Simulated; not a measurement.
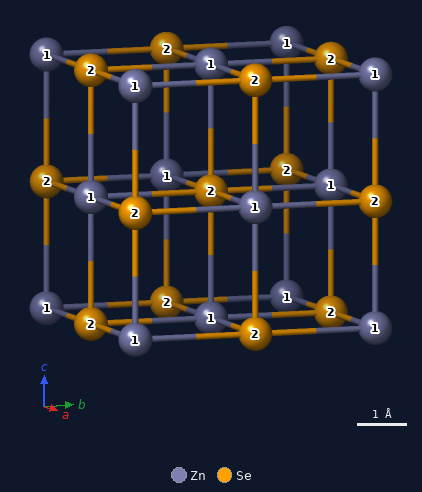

The structure (ball-and-stick view of the cell 4 times as large as that of the calculation, set on its symmetry axes, seen slightly off an axis; atoms are numbered from 1 in the order of the input). An atom can appear more than once, as a periodic image.

Single-point calculation, with input and output: ZnSe

ZnSe (2 atoms in the cell), computed with DFT, PBE, plane waves, PAW.

The structure was built on a prototype by a generator. The run did not end well. The geometry comes from this level: r2SCAN. Figures and captions count atoms from 1; the log counts them from 0 in places.

## Input file
```yaml
crystal:
  lattice:
    - [0.0, 2.6587577905, 2.6587577905]
    - [2.6587577905, 0.0, 2.6587577905]
    - [2.6587577905, 2.6587577905, 0.0]
  atoms:
    - { symbol: Zn, position: [0.0, 0.0, 0.0] }
    - { symbol: Se, position: [0.5, 0.5, 0.5] }
kpoints:
  mp_grid: { grid: [4, 4, 4] }
hamiltonian:
  xc: pbe
scf:
  occupations: { method: fermi_dirac, width: 0.02 }
output:
  optics:
    e_range: [2, 30]
    de: 0.1
    sigma: 0.05
    scissors: -3
    scheme: fermi_dirac
    drude_damping: 0.1
    bands: scf
```

Command:
```bash
dft run input.yaml --threads 4 --pin off --max-ram 3686MiB --backend cpu --events-out ev --progress --plain --runs-dir out
```

## Output
```
Engine: dft, aarch64-unknown-linux-gnu
Pseudopotentials: kind: paw
Pseudopotential: Zn, paw, valence charge 12, recommended cutoff 420 eV (normal), Zn.paw
Pseudopotential: Se, paw, valence charge 16, recommended cutoff 420 eV (normal), Se.paw
Functional definition: PBE
  parameter kappa = 0.804
  parameter beta = 0.06672455060314922
  exchange = pbe_x(kappa = kappa, mu = beta*pi^2/3)
  correlation = pbe_c(beta = beta)
Crystal: 2 atoms, lattice volume = 37.589 Å³
Basis set: ecut = 420 eV, 725 PW (Γ)
Bands: 18, of which v1, the nominal top of the filled ones, is band 14 counted from 1 (13 counted from 0)
Symmetry: 48 space group operations
Space group: Fm-3m (ITA 225), of the structure as read, at distance tolerance 3.3e-5 Å
k-points: 8 of 64
Non-local potential: Zn, projectors of the file, l = 0: 2, l = 1: 2, l = 2: 3, l = 3: 1
Non-local potential: Se, projectors of the file, l = 0: 2, l = 1: 2, l = 2: 3, l = 3: 1
PAW form: soft (Blöchl's): semilocal exchange-correlation on the pseudo side does not see the compensation charge
PAW one-centre angular grid: Zn, 590 points (default); XC on 64 Gauss nodes
PAW one-centre angular grid: Se, 590 points (default); XC on 64 Gauss nodes
Initial density: superposition of atomic densities (neutral atoms: chi_scale 0, normalization atom), corrected by the library's trained network
Initial wavefunctions: pseudopotential atomic-orbital guess
Functional: x = pbe(κ = 0.804, μ = 0.2195149727645171), c = pbe(β = 0.06672455060314922)
SCF iter   1: F=—  HF=-8788.804498 eV  |F-HF|=—  |Δ(HF+E_count)|=         —  Δρ=1.90e-3  dr2=2.11e-3  ethr=1.77e-3  ⟨swp⟩=5.9  Hψ=709  notcnv=0
preconditioner: auto → none  [insulator: Δε(μ)=0.988 eV  Ē_g=12.064 eV  σ=0.020 eV  W_gap=0.63  n_scr=14 (ndim 8)  ℏωp=25.7 eV  f_vac=0.003  D(μ)=2.93/eV (n_scr^D=26)  ε∞_Penn≈5.5]
SCF iter   2: F=—  HF=-8788.804115 eV  |F-HF|=—  |Δ(HF+E_count)|=   3.84e-4  Δρ=5.64e-4  dr2=7.60e-5  ethr=7.54e-6  ⟨swp⟩=2.2  Hψ=325  notcnv=0
SCF iter   3: F=—  HF=-8788.804121 eV  |F-HF|=—  |Δ(HF+E_count)|=   6.78e-6  Δρ=3.38e-4  dr2=2.39e-5  ethr=2.71e-7  ⟨swp⟩=2.0  Hψ=257  notcnv=0
SCF iter   4: F=—  HF=-8788.804141 eV  |F-HF|=—  |Δ(HF+E_count)|=   1.94e-5  Δρ=1.43e-4  dr2=6.72e-6  ethr=8.52e-8  ⟨swp⟩=2.0  Hψ=202  notcnv=0
SCF iter   5: F=—  HF=-8788.804136 eV  |F-HF|=—  |Δ(HF+E_count)|=   4.78e-6  Δρ=5.47e-5  dr2=6.75e-7  ethr=2.40e-8  ⟨swp⟩=2.0  Hψ=204  notcnv=0
SCF iter   6: F=—  HF=-8788.804139 eV  |F-HF|=—  |Δ(HF+E_count)|=   3.34e-6  Δρ=8.82e-6  dr2=1.74e-8  ethr=2.41e-9  ⟨swp⟩=2.2  Hψ=220  notcnv=0
SCF iter   7: F=—  HF=-8788.804139 eV  |F-HF|=—  |Δ(HF+E_count)|=   9.70e-9  Δρ=1.41e-6  dr2=3.77e-10  ethr=6.22e-11  ⟨swp⟩=2.4  Hψ=231  notcnv=0
SCF iter   8: F=-8788.804139 eV  HF=-8788.804139 eV  |F-HF|=0.00e0  |Δ(HF+E_count)|=  4.22e-10  Δρ=9.76e-8  dr2=2.80e-12  ethr=1.00e-12  ⟨swp⟩=2.6  Hψ=486  notcnv=0
SCF 1 converged in 8 iterations: F = -8788.804139 eV  dr2 = 2.80e-12
  greatest PAW one-centre occupation: 1.000 electrons in one spin orbital (limit 2), on the Se atom at site 1 (counted from 0), in its partial waves of l = 2
```

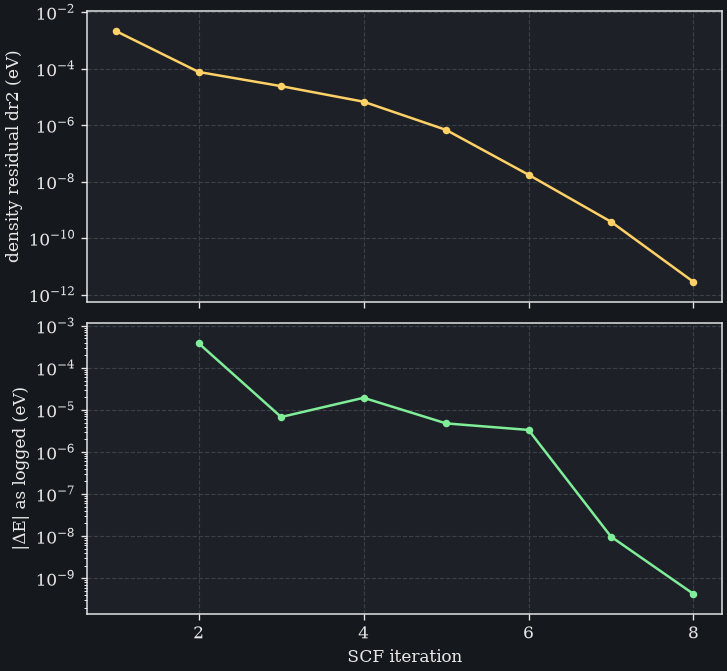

Convergence of the self-consistent field: density residual dr2 and size of the energy change against the SCF iteration. The residual falls at every step. The field converged; the run failed or was cut off later.

```
SCF converged after 8 iterations
Free energy (F): -8788.804139 eV
Harris-Foulkes:  -8788.804139 eV  (|F-HF|=0.00e0)
Internal energy: -8788.800826 eV  (E = F + TS)
E sigma→0 (E₀):  -8788.802482 eV
Entropy (-TS):   -0.003313 eV (-1.657 meV/atom)
Fermi energy:    9.552892 eV
--- Per-component energies (eV) ---
  E_band       = -308.904698
  E_kinetic    = 250.534678
  E_local      = -3806.284436  (includes V_loc(G=0)·N_el)
  E_nonlocal   = 19.880681
  E_hartree    = 1779.028679
  E_xc         = -241.280578
  E_vxc        = -150.079751  (∫ρ·V_xc dr)
  E_paw        = -3740.965727  (= ΣΔE_a)
  E_vpaw       = -181.012124  (= ΣTr[D̂ρ^β])
  E_aug_tail   = -0.001010  (compensation charges beyond the density's cutoff)
  E_ewald      = -3049.713112
  E_smearing   = -0.003313  (= −TS)
  E_closure    = 0.000000  (closes the sum)
  Σ components = -8788.804139   (vs F -8788.804139, Δ=0.00e0)
--- Band table (eV; the first three rows and the last of 8) ---
  k-point 0: bands = ["-37.3846", "-37.3846", "-37.3814", "-37.3814", "-37.3814", "-4.3297", "2.9651", "2.9651", "2.9830", "2.9830", "2.9830", "9.1683", "9.1683", "9.1683", "10.5168", "18.2476", "18.2476", "18.2476"]
  k-point 1: bands = ["-37.3846", "-37.3846", "-37.3812", "-37.3811", "-37.3811", "-3.7224", "2.8384", "2.8384", "2.8878", "3.0399", "3.0399", "5.6188", "9.3198", "9.3198", "13.0184", "16.1774", "16.1774", "16.3803"]
  k-point 2: bands = ["-37.3846", "-37.3846", "-37.3811", "-37.3808", "-37.3808", "-2.8752", "2.3828", "2.7145", "2.7145", "3.0999", "3.0999", "3.9176", "9.5427", "9.5427", "12.9526", "14.6123", "14.6123", "16.0371"]
  k-point 7: bands = ["-37.3848", "-37.3844", "-37.3810", "-37.3810", "-37.3804", "-2.5767", "2.8007", "2.9351", "2.9351", "3.1412", "3.3668", "5.6722", "5.6722", "5.7982", "12.7401", "15.5709", "17.7955", "17.7955"]
Error: optics analysis refused: output.optics.scissors = -3 eV cannot be applied: band 12 at k-point 2 (solve channel 0) holds f = 1.250e0 (where the SCF narrowed its smearing, at scf.occupations.width as typed), while an insulator holds g_s = 2 up to the highest filled band and none above it, so the state has no one set of filled bands for the shift to part from the empty ones. If a smearing fills the bands of a crystal with a gap, narrow scf.occupations.width until they fill whole; or set output.optics.scissors to 0; or drop output.optics
```

## Outcome

```tsv
quantity	value
outcome	ended with an error
space group (tolerance 0.01 Å)	Fm-3m (225)
electrons treated	28
free energy	−8788.8041 eV
Fermi energy	9.553 eV
hardware	4 threads of Arm Neoverse V1, 24 GiB of memory available, shared host
peak memory	0.24 GiB
```

## Diagnosis

Some settings of this run were drawn to be unusual or wrong. The run ended with an error. The program warns: an analysis step after the SCF failed.

The run behind this (2 atoms in its input) lasted 0.33 s of wall time on 4 threads of Arm Neoverse V1. The machine was shared, and the program was a development build.
